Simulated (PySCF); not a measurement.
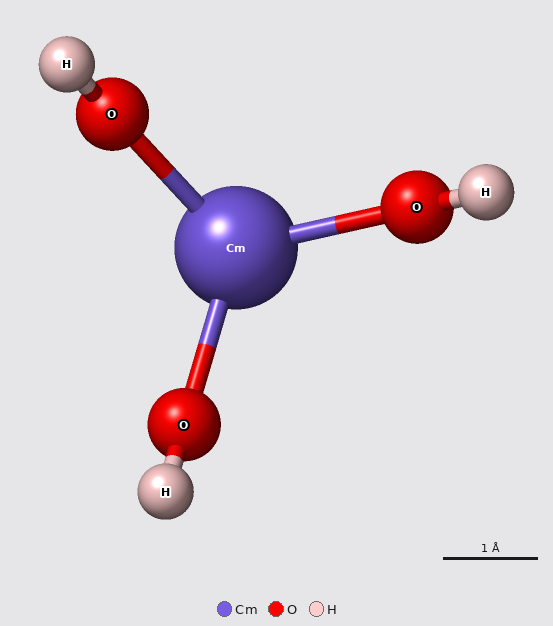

*The input geometry (ball-and-stick view, seen on its broad side). Sticks mark near contacts.*

## Single-point calculation, with input and output: CmH$_{3}$O$_{3}$

- system: CmH$_{3}$O$_{3}$ (Cm(OH)3), multiplicity 8
- method: UKS PBE0, Cm Stuttgart RSC 1997 with ECP60, O def2-SVP, H def2-SVP; non-relativistic Hamiltonian with a scalar-relativistic core potential; density fitting (PySCF 2.14.0)

It belongs to a series of runs on one base structure; here: finer grid at the relaxed geometry.

**Input**
```python
mol = gto.M(atom='''
Cm     0.00000     0.00000    -0.71399
O      1.96446     0.00002    -0.01398
H      2.70280     0.00002     0.59369
O     -0.98224     1.70127    -0.01398
H     -1.35142     2.34069     0.59369
O     -0.98222    -1.70128    -0.01398
H     -1.35138    -2.34071     0.59369''',
    basis={'Cm': 'Stuttgart RSC 1997', 'O': 'def2-SVP', 'H': 'def2-SVP'},
    ecp={'Cm': 'Stuttgart RSC 1997'},
    charge=0, spin=7)
mf = dft.UKS(mol, xc='PBE0')
mf.grids.atom_grid = (75, 302)  # f atoms: at least (60, 302), unpruned
mf = mf.density_fit()  # Cm AutoAux, O def2-universal-JKFIT, H def2-universal-JKFIT
mf.conv_tol = 1e-09; mf.max_cycle = 55
mf.kernel(dm0)
```

The script is an equivalent of the set-up of the self-consistent field. The run itself was carried out by a driver, which started from the orbitals of the step before it where there was one and computed the further properties.

Machine: 4 threads of Arm Neoverse V2, 24 GiB of memory available, shared host.

Launched with:
```bash
OMP_NUM_THREADS=4 python <driver script>
```

**Output**
```
init E= -866.265071090849
  HOMO = -0.257875246375  LUMO = -0.0437304546077  gap/eV = 5.82718
cycle= 1 E= -866.265071094864  delta_E= -4.01e-09  |g|= 6.93e-05  |ddm|= 0.0019
  HOMO = -0.25789162877  LUMO = -0.0437377227959  gap/eV = 5.82742
cycle= 2 E= -866.265071093506  delta_E= 1.36e-09  |g|= 0.000108  |ddm|= 0.000668
  HOMO = -0.257883805763  LUMO = -0.0437339556058  gap/eV = 5.82731
cycle= 3 E= -866.265071095922  delta_E= -2.42e-09  |g|= 7.73e-06  |ddm|= 0.000405
  HOMO = -0.257882786918  LUMO = -0.0437338503187  gap/eV = 5.82729
cycle= 4 E= -866.265071095941  delta_E= -1.89e-11  |g|= 2.15e-06  |ddm|= 6.58e-06
  HOMO = -0.257882984481  LUMO = -0.04373367957  gap/eV = 5.82730
Extra cycle  E= -866.265071095936  delta_E= 5e-12  |g|= 4.15e-06  |ddm|= 7.67e-06
converged SCF energy = -866.265071095936  <S^2> = 15.761377  2S+1 = 8.0028437
```

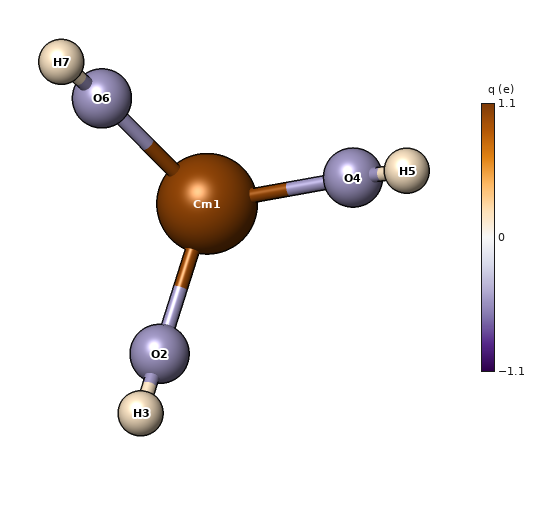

*Mulliken charges, as the colour of each atom (ball-and-stick view, seen at a tilt; atoms are numbered from 1 in the order of the input).*

By element: Cm +1.02, O −0.51 and H +0.17 e.

**Key numbers**

```json
{"quantity": "outcome", "value": "converged"}
{"quantity": "total energy", "value": "−866.265071 hartree"}
{"quantity": "⟨S²⟩", "value": "15.761"}
{"quantity": "largest force (length of the vector)", "value": "0.007 eV/Å"}
{"quantity": "dipole moment", "value": "1.75 D"}
{"quantity": "wall time", "value": "40 s (CPU time 2.6 min)"}
{"quantity": "peak memory", "value": "1.6 GiB"}
```
